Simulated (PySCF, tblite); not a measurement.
# C5H6GeN radical: geometry, infrared bands and EPR parameters

What infrared bands and EPR parameters should C5H6GeN radical (`N#C[C@H]1C=[C][CH2][GeH2]1`) show?

The runs use tblite 0.8.0 and PySCF 2.14.0, with density-fitted response routines of our own; the level of theory stands in each step. All values are computed, except where a source is named. Atoms count from 0, in the outputs and in this text.

### 1 Starting geometry

13 atoms, charge 0, multiplicity 2; geometry from: force field or distance geometry start.

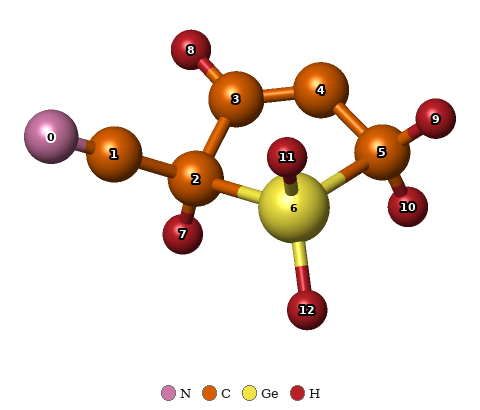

As it starts; nitrogen pink, carbon orange, germanium yellow, hydrogen red, atoms numbered; sticks join atoms by distance.

### 2 Relaxing the molecule with GFN2-xTB

What the job is given:

```
{"job": {"kind": "relax", "xc": "GFN2-xTB", "basis": "xTB"}, "charge": 0, "multiplicity": 2}
N     -2.953200     1.052400     1.122900
C     -2.014000     0.442700     0.895000
C     -0.791300    -0.340700     0.620600
C     -0.771500    -0.858900    -0.767000
C      0.309100    -0.826700    -1.425700
C      1.549100    -0.271200    -0.917000
Ge     0.754300     0.841000     0.511100
H     -0.637900    -1.141700     1.371400
H     -1.712200    -1.306700    -1.192000
H      2.073700     0.370000    -1.646400
H      2.216300    -1.006800    -0.420700
H      0.387800     2.235800     0.021600
H      1.585600     0.811200     1.808500
```

Command:

```sh
$ OMP_NUM_THREADS=1 python probes_run.py task.json out
```

This one command runs all jobs of the session in turn.

What it wrote:

```text
step      E/eV     max force
  0    -501.22880    4.153
  1    -501.37355    2.923
  2    -501.45623    3.308
  3    -501.47121    2.651
  4    -501.53190    0.535
  5    -501.54808    0.342
  6    -501.57471    0.433
  7    -501.58190    0.299
  8    -501.59151    0.303
  9    -501.60088    0.432
 10    -501.61028    0.421
 11    -501.61656    0.228
 12    -501.62043    0.131
 13    -501.62267    0.171
 14    -501.62439    0.162
 15    -501.62570    0.115
 16    -501.62650    0.069
 17    -501.62702    0.080
 18    -501.62761    0.090
 19    -501.62859    0.146
 20    -501.63023    0.175
 21    -501.63257    0.176
 22    -501.63499    0.182
 23    -501.63698    0.151
 24    -501.63880    0.113
 25    -501.64059    0.119
 26    -501.64214    0.109
 27    -501.64334    0.089
 28    -501.64421    0.074
 29    -501.64501    0.070
 30    -501.64599    0.081
 31    -501.64707    0.074
 32    -501.64811    0.081
 33    -501.64922    0.094
 34    -501.65069    0.129
 35    -501.65269    0.167
 36    -501.65521    0.164
 37    -501.65808    0.150
 38    -501.66083    0.142
 39    -501.66317    0.142
 40    -501.66540    0.129
 41    -501.66790    0.133
 42    -501.67043    0.156
 43    -501.67248    0.134
 44    -501.67206    0.319
 45    -501.67449    0.108
 46    -501.67522    0.077
 47    -501.67650    0.074
 48    -501.67768    0.211
 49    -501.67859    0.119
 50    -501.67946    0.199
 51    -501.68010    0.063
 52    -501.68065    0.060
 53    -501.68106    0.093
 54    -501.68145    0.061
 55    -501.68181    0.073
 56    -501.68213    0.056
 57    -501.68247    0.049
 58    -501.68284    0.054
 59    -501.68321    0.060
 60    -501.68356    0.060
 61    -501.68385    0.056
 62    -501.68409    0.059
 63    -501.68427    0.043
 64    -501.68444    0.036
 65    -501.68462    0.037
 66    -501.68478    0.037
 67    -501.68488    0.038
 68    -501.68492    0.020
 69    -501.68495    0.013
 70    -501.68497    0.013
 71    -501.68499    0.009
```

Step by step: (not every step is listed)

```
step  energy from step 0 (eV)  largest force (eV/Å)
   0                   0.0000                4.1534
   1                  -0.1448                2.9228
   2                  -0.2274                3.3081
   3                  -0.2424                2.6515
   4                  -0.3031                0.5347
   5                  -0.3193                0.3422
   6                  -0.3459                0.4331
   7                  -0.3531                0.2992
   8                  -0.3627                0.3030
  13                  -0.3939                0.1711
  18                  -0.3988                0.0904
  23                  -0.4082                0.1507
  28                  -0.4154                0.0744
  33                  -0.4204                0.0941
  38                  -0.4320                0.1420
  43                  -0.4437                0.1337
  48                  -0.4489                0.2108
  53                  -0.4523                0.0931
  58                  -0.4540                0.0537
  63                  -0.4555                0.0435
  66                  -0.4560                0.0369
  67                  -0.4561                0.0376
  68                  -0.4561                0.0203
  69                  -0.4562                0.0134
  70                  -0.4562                0.0128
  71                  -0.4562                0.0095
```

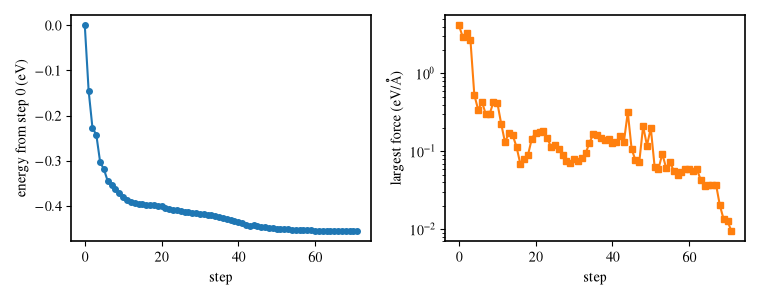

Energy and force, step by step.

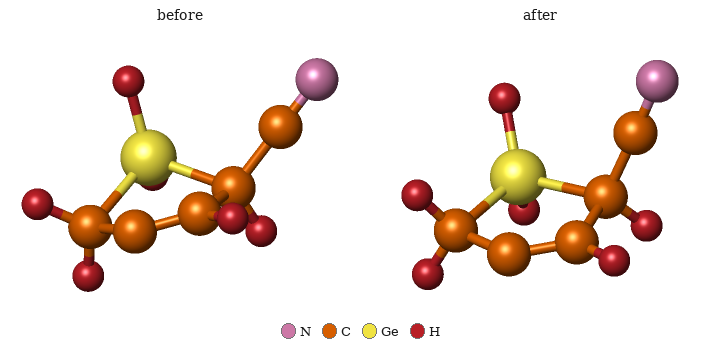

Before and after, at one scale.

Close pairs (by a distance rule), those that changed most:

```
   bond  before (Å)  after (Å)  change (Å)
 C2–Ge6       1.949      2.024      +0.076
 C5–Ge6       1.977      2.048      +0.071
  C2–C3       1.481      1.545      +0.064
  C1–C2       1.478      1.424      -0.053
  C3–H8       1.125      1.077      -0.048
  C3–C4       1.266      1.297      +0.031
Ge6–H12       1.541      1.516      -0.025
 C5–H10       1.110      1.090      -0.020
```

The next job starts from the end point, and lists it.

### 3 Harmonic vibrations with GFN2-xTB

What the job is given:

```
{"job": {"kind": "ir", "xc": "GFN2-xTB", "basis": "xTB"}, "charge": 0, "multiplicity": 2}
N     -2.869104     1.304515     0.419842
C     -1.982945     0.591346     0.562302
C     -0.860491    -0.276005     0.691446
C     -0.736538    -1.159494    -0.570188
C      0.334814    -1.012793    -1.286271
C      1.451206    -0.120287    -1.067744
Ge     0.877635     0.761692     0.689162
H     -0.990198    -0.900608     1.579812
H     -1.550542    -1.832544    -0.782388
H      1.552819     0.617187    -1.864155
H      2.397845    -0.650074    -0.959327
H      0.651023     2.253836     0.666014
H      1.720088     0.423717     1.903767
```

What it wrote:

```text
mode    cm-1     km/mol
  1      47.7      1.75
  2     114.2      5.37
  3     179.6      5.32
  4     306.6      4.91
  5     333.5      2.90
  6     364.0     12.97
  7     402.6      8.55
  8     452.2      3.97
  9     499.1     12.77
 10     515.5     57.67
 11     542.0    100.74
 12     612.1     18.19
 13     708.8     43.78
 14     744.0     28.36
 15     799.4    211.27
 16     806.0      3.59
 17     894.4      6.19
 18    1001.5     28.89
 19    1023.4     28.78
 20    1032.3     15.30
 21    1053.0      7.53
 22    1103.9      6.29
 23    1152.9     34.82
 24    1189.6      6.82
 25    1415.1      5.84
 26    1742.5     35.87
 27    1854.3    266.94
 28    1963.5    474.04
 29    2368.1    312.88
 30    2914.1     19.34
 31    2956.2     20.23
 32    2968.7     14.19
 33    3095.1     18.42
```

Which atoms move in the most intense modes:

```
cm⁻¹  km/mol                        atoms
 516    57.7   C1 33 %, H12 19 %, C3 11 %
 542   100.7  H12 37 %, C1 19 %, H11 17 %
 709    43.8    C4 29 %, C2 16 %, C3 13 %
 799   211.3           H12 49 %, H11 46 %
1742    35.9             C4 55 %, C3 40 %
1854   266.9           H12 71 %, H11 27 %
1964   474.0           H11 71 %, H12 27 %
2368   312.9             C1 60 %, N0 39 %
```

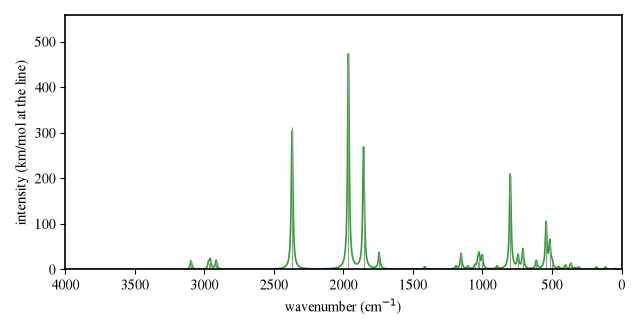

The infrared spectrum from these modes, unscaled. Lines are broadened to a width of 14 cm⁻¹ (Lorentzian).

### 4 g tensor and hyperfine couplings: B3LYP/def2-TZVP-core+pcH-1

Settings changed since step 3:

```diff
@@ -1,2 +1,2 @@
-{"job": {"kind": "ir", "xc": "GFN2-xTB", "basis": "xTB"}, "charge": 0, "multiplicity": 2}
+{"job": {"kind": "epr", "basis": "pcH-1"}, "charge": 0, "multiplicity": 2}
 N     -2.869104     1.304515     0.419842
```

Method: UKS B3LYP, def2-TZVP-core on Ge, pcH-1 on C H N, non-relativistic, mean-field spin-orbit, GIAO.

What it wrote:

```text
UKS, coarse grid
  cycle   1  E = -2325.72039179  |g| = 1.37e+00
  cycle   2  E = -2325.49506572  |g| = 1.15e+00
  cycle   3  E = -2325.66338252  |g| = 7.05e-01
  cycle   4  E = -2325.82633231  |g| = 2.89e-01
  cycle   5  E = -2325.85566988  |g| = 3.41e-02
  cycle   6  E = -2325.85614429  |g| = 1.28e-02
  cycle   7  E = -2325.85622457  |g| = 4.42e-03
  cycle   8  E = -2325.85623516  |g| = 2.06e-03
  cycle   9  E = -2325.85624367  |g| = 9.85e-04
UKS, final grid
  cycle   1  E = -2325.85622807  |g| = 1.12e-03
  cycle   2  E = -2325.85622736  |g| = 1.95e-03
  cycle   3  E = -2325.85622922  |g| = 4.41e-04
  cycle   4  E = -2325.85622937  |g| = 2.63e-04
  cycle   5  E = -2325.85622952  |g| = 2.13e-04
  cycle   6  E = -2325.85622955  |g| = 2.85e-05
  cycle   7  E = -2325.85622955  |g| = 1.46e-05
E = -2325.85622955 Eh   <S^2> = 0.7586 (exact 0.7500)
g shifts (ppm)      1          2          3
  rmc          -165       -165       -165
  gc            -15         12         34
  oz_so       -3112       -159       2233
  total       -3291       -312       2103
hyperfine (MHz)  atom isotope    a_iso     a_fc   dipolar eigenvalues
    0   14N       0.58       0.60     -1.01     -0.86      1.87
    1   13C      -7.59      -7.60     -1.44     -0.18      1.62
    2   13C      64.72      64.95     -6.60     -5.62     12.22
    3   13C      40.09      40.11    -17.46      0.77     16.69
    4   13C     332.36     332.56    -74.89    -56.08    130.97
    5   13C      27.72      27.73     -6.49     -4.28     10.77
    6  73Ge     -50.30     -50.88    -10.62      5.24      5.39
    7    1H      -9.12      -9.08     -3.48     -1.39      4.87
    8    1H      55.18      55.18     -5.82     -4.79     10.61
    9    1H      18.82      18.82     -6.21     -4.70     10.90
   10    1H      21.45      21.45     -6.22     -4.81     11.03
   11    1H      18.45      18.43     -1.96     -0.25      2.21
   12    1H      15.27      15.25     -1.98     -0.35      2.34
```

Wall time 3.4 min (1 thread of Arm Neoverse V1, shared host); peak memory 1.1 GiB.

Principal g values 1.99903, 2.00201, 2.00442; g(iso) = 2.00182, against 2.00232 for a free electron.

Hyperfine couplings, nucleus by nucleus at this fixed geometry (no averaging over rotations):

```
nuclei  isotope  a(iso) (MHz)  a(iso) (G, at g = 2.0023)  largest dipolar term (MHz)
    C4      13C         332.4                      118.6                       131.0
    C2      13C          64.7                       23.1                        12.2
    H8       1H          55.2                       19.7                        10.6
   Ge6     73Ge         -50.3                      -17.9                       -10.6
    C3      13C          40.1                       14.3                       -17.5
    C5      13C          27.7                        9.9                        10.8
   H10       1H          21.5                        7.7                        11.0
    H9       1H          18.8                        6.7                        10.9
   H11       1H          18.5                        6.6                         2.2
   H12       1H          15.3                        5.4                         2.3
    H7       1H          -9.1                       -3.3                         4.9
    C1      13C          -7.6                       -2.7                         1.6
    N0      14N           0.6                        0.2                         1.9
```

Mulliken spin populations:

N0 0.02; C1 -0.01; C2 0.08; C3 -0.12; C4 0.91; C5 -0.04; Ge6 0.12; H7 0.00; H8 0.02; H9 0.01; H10 0.01; H11 0.01; H12 0.01

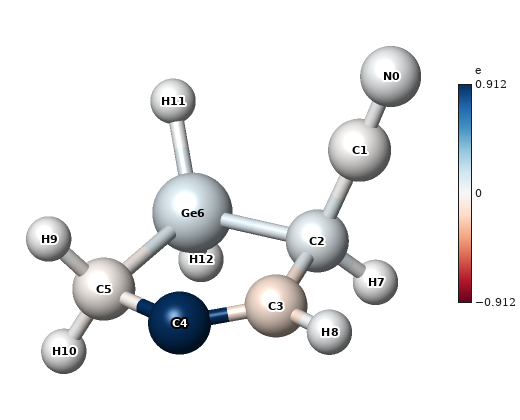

Mulliken spin populations, as colours on the atoms.

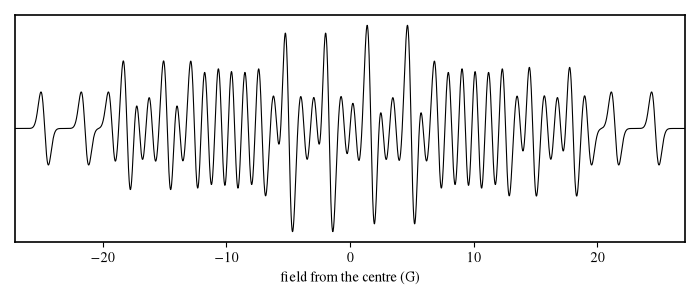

First-order isotropic spectrum (first derivative, main isotopes with spin only, couplings over 0.8 MHz, Gaussian width 0.3 G; couplings of the frozen geometry, rotation of groups not averaged beyond the rows shown).

The fields below are evaluated on a grid from the run's orbitals.

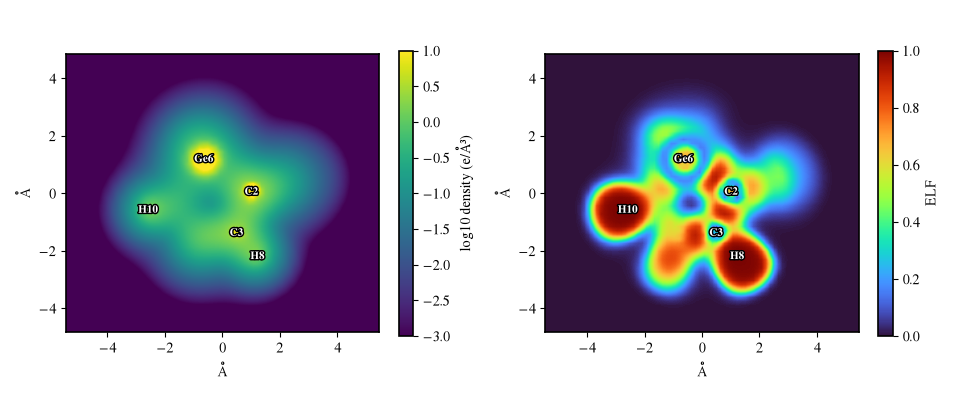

Density (left) and ELF (right) in a plane through or near 5 of the atoms.

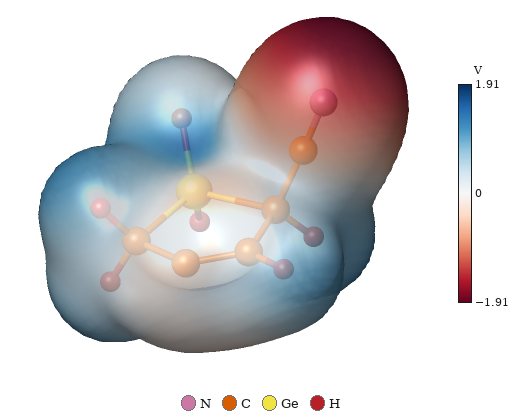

Electrostatic potential on the surface of density 0.002 e/bohr³; red is low, blue high. It runs from -1.91 V near N0 to 1.55 V near Ge6.

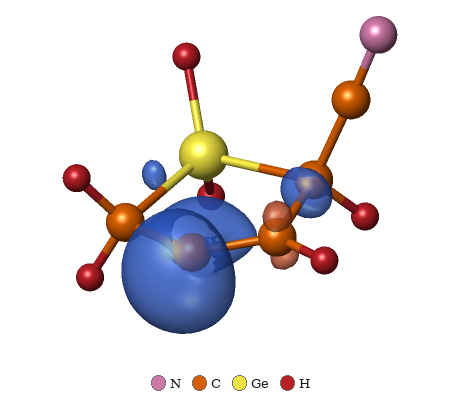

Spin density at ±0.05 e/Å³ (alpha excess blue, beta excess red).

### 5 Summary of results

| quantity | value |
| --- | --- |
| strongest single infrared mode (GFN2-xTB) | 1964 cm⁻¹, 474 km/mol |
| zero-point energy (GFN2-xTB) | 53.1 kcal/mol |
| g(iso) (B3LYP) | 2.00182 |
| ⟨S²⟩ | 0.759 (exact 0.75) |
| largest a(iso) | 13C on C4, 332.4 MHz |
| potential on the surface of density 0.002 e/bohr³, 1st and 99th percentile | -1.91 V and 1.55 V |

In words: The optimisation took 71 steps and gained 0.456 eV; among the close pairs (by a distance rule), C2–Ge6 changed most, from 1.949 to 2.024 Å. No mode is imaginary among the 33: a minimum at this level. The strongest single mode, at 1964 cm⁻¹, moves mainly H11. Unscaled tight-binding wavenumbers are off by several per cent, some by more. Its intensities can rank the bands wrongly. Most of the unpaired spin sits on C4 (0.91 e). The isotropic g lies 0.5 ppt below the free-electron value. The hyperfine terms hold no scalar relativity, which the heavier nuclei need. The conformer search found further structures of the same energy, which may be mirror or relabelled copies of this one.
